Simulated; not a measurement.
## Geometry relaxation, with input and output: ZrB₂ (part 1 of 2)

The run: geometry relaxation of ZrB₂ (P1, 6 atoms in the cell). Method and program: DFT with PBE, PAW plane waves, no spin polarisation.

The structure is a generated one, with these elements put on the sites of a known structure type; it need not be a known phase. It belongs to a series of runs on one base structure; here: semilocal partner. Figures and captions count atoms from 1; the log counts them from 0 in places.

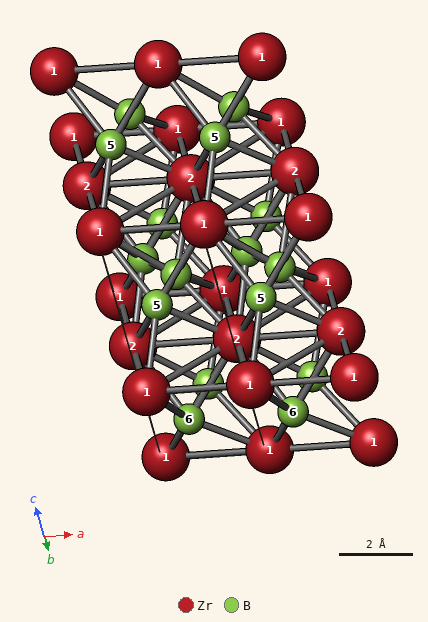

Fig. 1: The input geometry (ball-and-stick view of the cell of the calculation, set on other vectors, repeated 2 × 1 × 2, seen at an oblique angle; atoms are numbered from 1 in the order of the input).

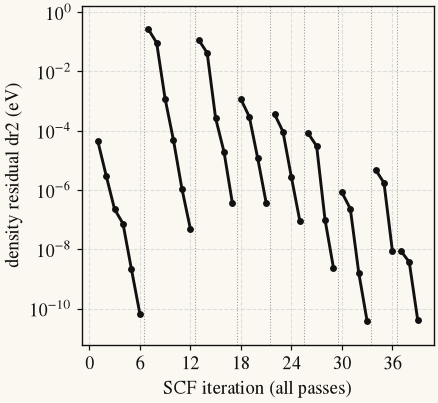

Fig. 2: Convergence of the self-consistent field: density residual dr2 against the SCF iteration. The dotted lines part the SCF passes of the relaxation: geometry steps, rejected trials and re-solves on a re-selected basis. The 9 passes take 3 to 6 iterations each, 39 in all.

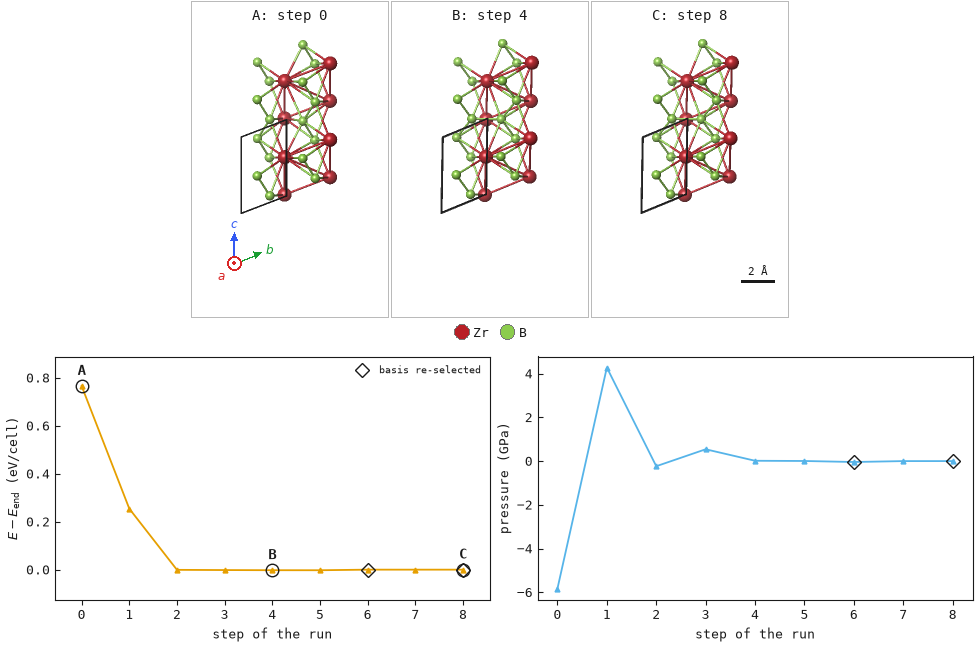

Fig. 3: Frames of the relaxation (ball-and-stick view of the cell of the calculation, repeated 1 × 2 × 2, along the a axis) above the curves, on which the letters mark them (the first geometry is step 0 here and step 1 in the log).

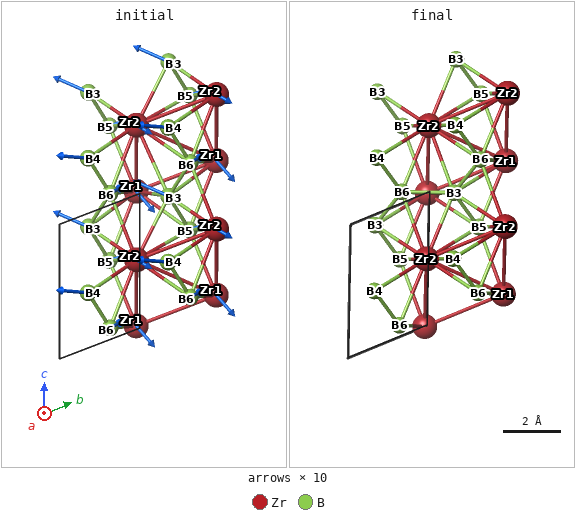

Fig. 4: Before (left) and after (right) the relaxation, at one scale (ball-and-stick view of the cell of the calculation, repeated 1 × 2 × 2, along the a axis). The blue arrows give the displacements (without the part carried along by the change of the cell), magnified 10 times. The largest moves relative to the cell, 0.14 Å, are those of B3 and B4. By element the largest moves are B 0.14 Å, Zr 0.10 Å. The volume changes by −4.6 %, with a 4.801 → 4.752 Å (−1.0 %), b 3.194 → 3.176 Å (−0.5 %), c 4.801 → 4.750 Å (−1.1 %), α 72.8° → 70.5°, β 97.7° → 96.3°, γ 71.8° → 70.5°. Distances before and after: B4–B5 2.085 → 1.834 Å, B3–B6 2.069 → 1.834 Å, Zr2–B3 2.773 → 2.544 Å, Zr1–B4 2.757 → 2.544 Å. The space group (tolerance 0.01 Å) goes from P1 (No. 1) to Cmmm (No. 65). After 6 geometry steps the energy has fallen by 0.766 eV per cell of the calculation. The largest force component goes from 2.2 to 0.00048 eV/Å. Pressure: −5.84 GPa at the start and 0.00 GPa at the end. 1 further SCF at an unchanged geometry re-selected the plane-wave basis for the new cell. The energy change given includes the shifts at the re-selections in mid-walk, which come without any move. A last SCF at the same geometry on a re-selected plane-wave basis shifts the energy by +0.0 meV per cell of the calculation. (Atoms are counted from 1 in the order of the input.)

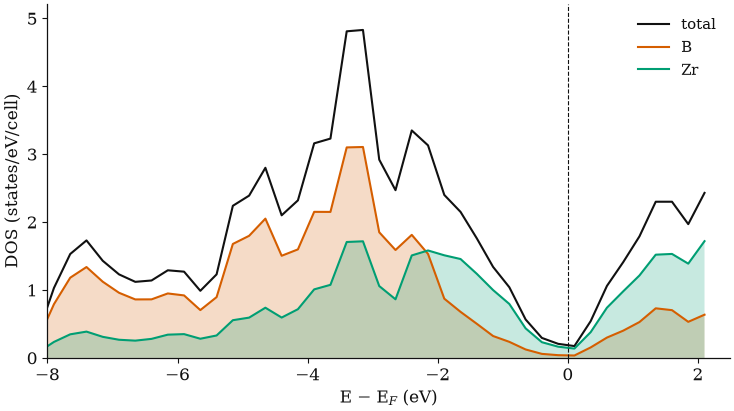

Fig. 5: Density of states (projected on Löwdin-orthogonalised atomic shells), with energies from the Fermi level. The curves stop near 2.1 eV above the Fermi level, where the computed bands end.

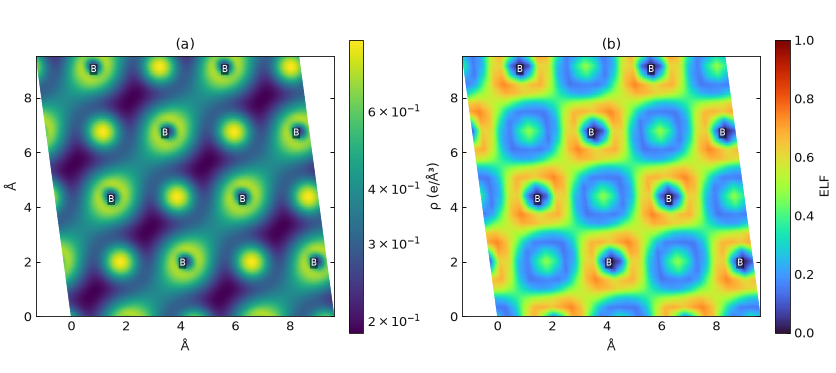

Fig. 6: (a) valence pseudo-density; (b) electron localisation function on the plane of lattice vectors 1 and 3 of the input at fractional height 0.315 along vector 2, 2 × 2 cells, interpolated from points about 0.3 Å apart. The plane passes within 0.2 Å of B sites. The density in this plane falls to 0.19 e/Å³ at its lowest. The fields are smooth PAW fields, not the true ones close to the nuclei.

These pictures come from the run below.

## Input
```yaml
crystal:
  lattice:
    - [1.61007359, 2.71774792, -3.61588059]
    - [-1.66456992, 2.72534383, -0.01854715]
    - [1.65061608, 2.69341887, 3.61516328]
  atoms:
    - { symbol: Zr, position: [0.017719, 0.956442, 0.02709] }
    - { symbol: Zr, position: [0.516376, 0.960664, 0.516695] }
    - { symbol: B, position: [0.424067, 0.360994, 0.898691] }
    - { symbol: B, position: [0.902161, 0.356386, 0.409859] }
    - { symbol: B, position: [0.102769, 0.62164, 0.589785] }
    - { symbol: B, position: [0.61838, 0.63181, 0.086849] }
kpoints:
  mp_grid: { grid: [4, 6, 4], shift: [0.5, 0.0, 0.0] }
magnetization:
  spin_polarized: false
scf:
  occupations: { method: fermi_dirac, width: 0.1087 }
  lower_state_search: "off"
hamiltonian:
  pseudopotentials: { kind: paw }
  xc: pbe
basis:
  ecutwfc: 420
  fft_grid_basis: typed
relax:
  max_steps: 60
  cell: { p_target: 0.0 }
output:
  forces: true
  stress: true
  eigenvalues: true
  populations: true
  elf: true
  write_potential: true
  volumetric_format: npy
  dos:
    e_range: [-12, 8]
    de: 0.05
    projected: { site_lists: { B: [B], Zr: [Zr] } }
  bader: false
checkpoint:
  read: saved_state
```

Run as:
```bash
dft run input.yaml --threads 2 --pin off --max-ram 2560MiB --backend cpu --events-out ev --progress --plain --runs-dir out
```

## The program's output
```
Warning: checkpoint.read: basis.xc_grid differs: saved 1, current 2 (points along each axis for each point of the dense box; where the key is left out runs that use forces, runs that use the stress, dielectric runs by a finite field, finite-displacement phonons, runs of phonons.displacement_patterns under a GGA or a meta-GGA, phonons by method: dfpt, dielectric runs by the response, runs on support functions, runs on PAW files under a meta-GGA or a hybrid on one, runs at kind: all_electron or under a hybrid on a GGA, runs under a text's formulas of a gradient, and runs on PAW files that evaluate rPW86 or Becke's exchange or LYP's correlation can take a finer level, which can go by the root key accuracy; a number is taken as typed: the saved number, typed, holds this deck to the state's level, where the deck is accepted there); the SCF iterates at this deck's level from the saved density; a trajectory continued from that state goes on on another energy surface; basis.xc_grid: 1, typed and accepted, keeps it on the saved one
Engine: dft, x86_64-unknown-linux-gnu
Pseudopotentials: kind: paw
Pseudopotential: Zr, paw, valence charge 12, recommended cutoff 420 eV (normal), Zr.paw
Pseudopotential: B, paw, valence charge 3, recommended cutoff 420 eV (normal), B.paw
Functional definition: PBE
  parameter kappa = 0.804
  parameter beta = 0.06672455060314922
  exchange = pbe_x(kappa = kappa, mu = beta*pi^2/3)
  correlation = pbe_c(beta = beta)
Crystal: 6 atoms, lattice volume = 64.693 Å³
Basis set: ecut = 420 eV, 1251 PW (Γ), exchange–correlation on 72×48×72 points (8 copies of the dense FFT grid, shifted against one another)
Bands: 24, of which v1, the nominal top of the filled ones, is band 18 counted from 1 (17 counted from 0)
Symmetry: 1 space group operations
Space group: P1 (ITA 1), of the structure as read, at distance tolerance 4.0e-5 Å
k-points: 48 of 96 (time reversal used)
Non-local potential: Zr, projectors of the file, l = 0: 3, l = 1: 2, l = 2: 2, l = 3: 2
Non-local potential: B, projectors of the file, l = 0: 2, l = 1: 2, l = 2: 1
PAW form: soft (Blöchl's): semilocal exchange-correlation on the pseudo side does not see the compensation charge
PAW one-centre angular grid: Zr, 590 points (default); XC on 64 Gauss nodes
PAW one-centre angular grid: B, 110 points (default); XC on 64 Gauss nodes
Initial density: read from a saved state, or passed on in memory by an earlier SCF of this step, an earlier step, the calling program or the single point that the run made first
Initial wavefunctions: pseudopotential atomic-orbital guess
Functional: x = pbe(κ = 0.804, μ = 0.2195149727645171), c = pbe(β = 0.06672455060314922)
iter 1 solved again at ethr=2.55e-7 eV; its pass at ethr=3.10e-3 eV (dr2=9.19e-5 eV) is discarded
SCF iter   1: F=—  HF=-8996.682490 eV  |F-HF|=—  |Δ(HF+E_count)|=         —  Δρ=4.13e-4  dr2=4.62e-5  ethr=2.55e-7  ⟨swp⟩=2.8  Hψ=7273  notcnv=0
preconditioner: auto → none  [insulator: Δε(μ)=0.253 eV  Ē_g=7.858 eV  σ=0.109 eV  W_gap=0.51  n_scr=16 (ndim 8)  ℏωp=20.6 eV  f_vac=0.000  D(μ)=0.52/eV (n_scr^D=0)  ε∞_Penn≈7.9]
SCF iter   2: F=—  HF=-8996.682542 eV  |F-HF|=—  |Δ(HF+E_count)|=   5.22e-5  Δρ=1.89e-4  dr2=3.09e-6  ethr=1.28e-7  ⟨swp⟩=2.4  Hψ=1597  notcnv=0
SCF iter   3: F=—  HF=-8996.682561 eV  |F-HF|=—  |Δ(HF+E_count)|=   1.90e-5  Δρ=6.00e-5  dr2=2.26e-7  ethr=8.58e-9  ⟨swp⟩=2.9  Hψ=1904  notcnv=0
iter 4 did not close the SCF: its close was put off for the readings that it lacked (scf_convergence_deferred on its scf_iter line)
SCF iter   4: F=-8996.682563 eV  HF=-8996.682563 eV  |F-HF|=1.90e-8  |Δ(HF+E_count)|=   2.21e-6  Δρ=1.24e-5  dr2=7.36e-8  ethr=6.26e-10  ⟨swp⟩=2.1  Hψ=1860  notcnv=0
iter 5 did not close the SCF: its close was put off for the readings that it lacked (scf_convergence_deferred on its scf_iter line)
SCF iter   5: F=-8996.682563 eV  HF=-8996.682563 eV  |F-HF|=8.88e-9  |Δ(HF+E_count)|=   4.89e-8  Δρ=4.09e-6  dr2=2.16e-9  ethr=2.04e-10  ⟨swp⟩=2.0  Hψ=1779  notcnv=0
SCF iter   6: F=-8996.682563 eV  HF=-8996.682563 eV  |F-HF|=1.16e-10  |Δ(HF+E_count)|=   9.51e-9  Δρ=5.58e-7  dr2=6.80e-11  ethr=5.99e-12  ⟨swp⟩=5.0  Hψ=6382  notcnv=0
SCF 1 converged in 6 iterations: F = -8996.682563 eV  dr2 = 6.80e-11
  greatest PAW one-centre occupation: 0.996 electrons in one spin orbital (limit 2), on the Zr atom at site 1 (counted from 0), in its partial waves of l = 0
relax step   1: F+E_penalty+E_count = -8996.68256346 eV  Δ(F+E_penalty+E_count) = +0.000e0 eV  max|allowed force component| = 2.211e0 eV/Å  Δτ_max = 0.0000 Å  P = -5.836 GPa  Ω = 64.693 Å³  (6 SCF iters, dr2 threshold 1.00e-7 eV, accepted)
Crystal: 6 atoms, lattice volume = 60.983 Å³
Basis set: ecut = 420 eV, 1179 PW (Γ), exchange–correlation on 72×48×72 points (8 copies of the dense FFT grid, shifted against one another)
Initial density: handed on by an earlier stage of this run
Initial wavefunctions: those handed on with the density
iter 1 solved again at ethr=7.43e-4 eV; its pass at ethr=3.10e-3 eV (dr2=2.67e-1 eV) is discarded
SCF iter   1: F=—  HF=-8997.289450 eV  |F-HF|=—  |Δ(HF+E_count)|=         —  Δρ=1.73e-2  dr2=2.70e-1  ethr=7.43e-4  ⟨swp⟩=1.0  Hψ=7330  notcnv=0
preconditioner: auto → Kerker (q_TF=auto, 2.499 Å⁻¹)  [metal: Δε(μ)=0.104 eV  Ē_g=8.318 eV  σ=0.109 eV  W_gap=0.23  n_scr=16 (ndim 8)  ℏωp=21.3 eV  f_vac=0.000  D(μ)=0.55/eV (n_scr^D=0)]
SCF iter   2: F=—  HF=-8997.228761 eV  |F-HF|=—  |Δ(HF+E_count)|=   6.07e-2  Δρ=1.00e-2  dr2=9.28e-2  ethr=7.43e-4  ⟨swp⟩=1.0  Hψ=1153  notcnv=0
SCF iter   3: F=—  HF=-8997.194384 eV  |F-HF|=—  |Δ(HF+E_count)|=   3.44e-2  Δρ=1.16e-3  dr2=1.22e-3  ethr=2.58e-4  ⟨swp⟩=2.0  Hψ=1654  notcnv=0
SCF iter   4: F=—  HF=-8997.194051 eV  |F-HF|=—  |Δ(HF+E_count)|=   3.33e-4  Δρ=3.44e-4  dr2=4.76e-5  ethr=3.38e-6  ⟨swp⟩=2.0  Hψ=1593  notcnv=0
SCF iter   5: F=—  HF=-8997.194052 eV  |F-HF|=—  |Δ(HF+E_count)|=   5.43e-7  Δρ=3.74e-5  dr2=1.11e-6  ethr=1.32e-7  ⟨swp⟩=2.0  Hψ=1881  notcnv=0
SCF iter   6: F=-8997.194052 eV  HF=-8997.194052 eV  |F-HF|=1.68e-8  |Δ(HF+E_count)|=   1.27e-7  Δρ=8.44e-6  dr2=4.97e-8  ethr=1.67e-9  ⟨swp⟩=10.7  Hψ=8433  notcnv=0
SCF 2 converged in 6 iterations: F = -8997.194052 eV  dr2 = 4.97e-8
  greatest PAW one-centre occupation: 0.996 electrons in one spin orbital (limit 2), on the Zr atom at site 0 (counted from 0), in its partial waves of l = 0
relax step   2: F+E_penalty+E_count = -8997.19405162 eV  Δ(F+E_penalty+E_count) = -5.115e-1 eV  max|allowed force component| = 1.211e0 eV/Å  Δτ_max = 0.1617 Å  P = +4.276 GPa  Ω = 60.983 Å³  energy of the carried Pulay correction = +4.326e-3 eV  (6 SCF iters, dr2 threshold 6.00e-7 eV, accepted)
Crystal: 6 atoms, lattice volume = 61.754 Å³
iter 1 solved again at ethr=3.18e-4 eV; its pass at ethr=3.10e-3 eV (dr2=1.14e-1 eV) is discarded
SCF iter   1: F=—  HF=-8997.494207 eV  |F-HF|=—  |Δ(HF+E_count)|=         —  Δρ=1.29e-2  dr2=1.16e-1  ethr=3.18e-4  ⟨swp⟩=1.0  Hψ=6964  notcnv=0
preconditioner: auto → Kerker (q_TF=auto, 2.494 Å⁻¹)  [metal: Δε(μ)=0.140 eV  Ē_g=8.185 eV  σ=0.109 eV  W_gap=0.31  n_scr=16 (ndim 8)  ℏωp=21.1 eV  f_vac=0.000  D(μ)=0.57/eV (n_scr^D=0)]
SCF iter   2: F=—  HF=-8997.466124 eV  |F-HF|=—  |Δ(HF+E_count)|=   2.81e-2  Δρ=7.60e-3  dr2=4.23e-2  ethr=3.18e-4  ⟨swp⟩=1.0  Hψ=1152  notcnv=0
SCF iter   3: F=—  HF=-8997.449102 eV  |F-HF|=—  |Δ(HF+E_count)|=   1.70e-2  Δρ=5.61e-4  dr2=2.68e-4  ethr=1.17e-4  ⟨swp⟩=2.0  Hψ=1607  notcnv=0
SCF iter   4: F=—  HF=-8997.449059 eV  |F-HF|=—  |Δ(HF+E_count)|=   4.29e-5  Δρ=1.66e-4  dr2=1.94e-5  ethr=7.44e-7  ⟨swp⟩=2.0  Hψ=1540  notcnv=0
SCF iter   5: F=-8997.449055 eV  HF=-8997.449055 eV  |F-HF|=1.80e-7  |Δ(HF+E_count)|=   3.57e-6  Δρ=1.93e-5  dr2=3.52e-7  ethr=1.67e-9  ⟨swp⟩=9.6  Hψ=9015  notcnv=0
SCF 3 converged in 5 iterations: F = -8997.449055 eV  dr2 = 3.52e-7
relax step   3: F+E_penalty+E_count = -8997.44905525 eV  Δ(F+E_penalty+E_count) = -2.550e-1 eV  max|allowed force component| = 1.186e-2 eV/Å  Δτ_max = 0.0712 Å  P = -0.236 GPa  Ω = 61.754 Å³  energy of the carried Pulay correction = +3.407e-3 eV  (5 SCF iters, dr2 threshold 6.00e-7 eV, accepted)
Crystal: 6 atoms, lattice volume = 61.590 Å³
Basis set: ecut = 420 eV, 1165 PW (Γ), exchange–correlation on 72×48×72 points (8 copies of the dense FFT grid, shifted against one another)
iter 1 solved again at ethr=3.23e-6 eV; its pass at ethr=3.10e-3 eV (dr2=1.16e-3 eV) is discarded
SCF iter   1: F=—  HF=-8997.450319 eV  |F-HF|=—  |Δ(HF+E_count)|=         —  Δρ=1.22e-3  dr2=1.16e-3  ethr=3.23e-6  ⟨swp⟩=1.3  Hψ=6354  notcnv=0
preconditioner: auto → Kerker (q_TF=auto, 2.495 Å⁻¹)  [metal: Δε(μ)=0.121 eV  Ē_g=8.208 eV  σ=0.109 eV  W_gap=0.27  n_scr=16 (ndim 8)  ℏωp=21.2 eV  f_vac=0.000  D(μ)=0.58/eV (n_scr^D=0)]
SCF iter   2: F=—  HF=-8997.450038 eV  |F-HF|=—  |Δ(HF+E_count)|=   2.81e-4  Δρ=6.52e-4  dr2=3.01e-4  ethr=3.21e-6  ⟨swp⟩=1.9  Hψ=1433  notcnv=0
SCF iter   3: F=—  HF=-8997.449936 eV  |F-HF|=—  |Δ(HF+E_count)|=   1.02e-4  Δρ=1.18e-4  dr2=1.19e-5  ethr=8.36e-7  ⟨swp⟩=2.0  Hψ=1597  notcnv=0
SCF iter   4: F=-8997.449932 eV  HF=-8997.449933 eV  |F-HF|=1.69e-7  |Δ(HF+E_count)|=   3.42e-6  Δρ=2.15e-5  dr2=3.78e-7  ethr=1.67e-9  ⟨swp⟩=8.0  Hψ=8678  notcnv=0
SCF 4 converged in 4 iterations: F = -8997.449932 eV  dr2 = 3.78e-7
relax step   4: F+E_penalty+E_count = -8997.44993234 eV  Δ(F+E_penalty+E_count) = -8.771e-4 eV  max|allowed force component| = 1.826e-2 eV/Å  Δτ_max = 0.0014 Å  P = +0.539 GPa  Ω = 61.590 Å³  energy of the carried Pulay correction = +3.601e-3 eV  (4 SCF iters, dr2 threshold 6.00e-7 eV, accepted)
Crystal: 6 atoms, lattice volume = 61.710 Å³
iter 1 solved again at ethr=9.81e-7 eV; its pass at ethr=3.10e-3 eV (dr2=3.53e-4 eV) is discarded
```

The run behind this (6 atoms in its input) took 37 s on 2 threads of Intel Xeon Platinum 8259CL (Skylake/Cascade Lake), with a peak memory of 0.43 GiB. The host was shared with other jobs. The program was a development build.
